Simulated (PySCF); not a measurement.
Input file:

```
{"job": {"kind": "nmr", "xc": "PBE0", "basis": "pcSseg-1"}, "charge": 0, "multiplicity": 1}
C      0.205997    -0.881568     0.441646
O      0.855075     0.302350     0.733306
Si     2.184729     0.906763    -0.113016
C     -0.858964    -0.731879    -0.620188
Si    -2.105484     0.651843    -0.280427
O     -0.341175    -1.392317     1.573213
F      1.183137    -1.756368    -0.030855
H      3.436453     0.191232     0.259022
H      1.954238     0.802034    -1.583176
H      2.271810     2.332166     0.299410
H     -1.385732    -1.693567    -0.714247
H     -0.367918    -0.536651    -1.586228
H     -3.181760     0.565685    -1.314694
H     -1.448016     1.987682    -0.397359
H     -2.716746     0.514285     1.072292
H      0.302842    -1.272658     2.283534
```

Run with:

```sh
OMP_NUM_THREADS=1 python cluster_run.py task.json out
```

Geometry: PBE0-D3(BJ)/def2-SVP.

Theory: PySCF, PBE0/pcSseg-1, SCF density, gas phase, non-relativistic.

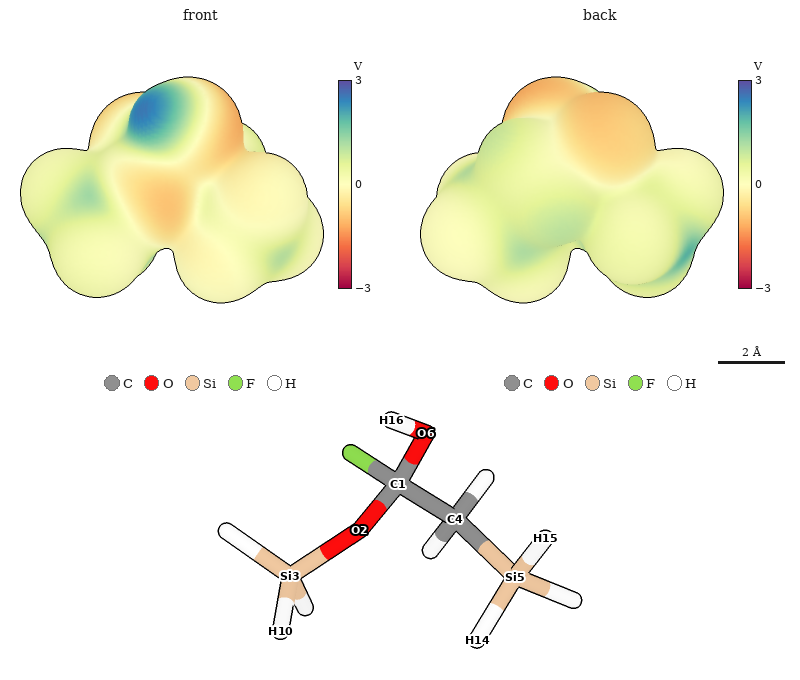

C$_{2}$H$_{9}$FO$_{2}$Si$_{2}$ (SMILES OC(F)(C[SiH3])O[SiH3]). The molecular electrostatic potential painted on the density surface at 0.002 e/bohr³, seen from the front and from behind; red is negative and blue positive. The bare structure is drawn below in the same view.

> Describe the electrostatic potential map.

The most negative region (about −1.1 V, or −25 kcal/mol for a unit charge) lies over O6, the most positive (about +2.4 V, or +55 kcal/mol for a unit charge) over H16. O6 is a likely acceptor of a hydrogen bond.

> What dipole moment does the calculation give?

Its dipole moment is 1.04 D.

Cost: the PBE0/pcSseg-1 NMR shielding run behind this (16 atoms in its input) took 30 s of wall time on one thread of Arm Neoverse V2, with a peak memory of 0.88 GiB. The host was shared with other jobs, which can slow a run.
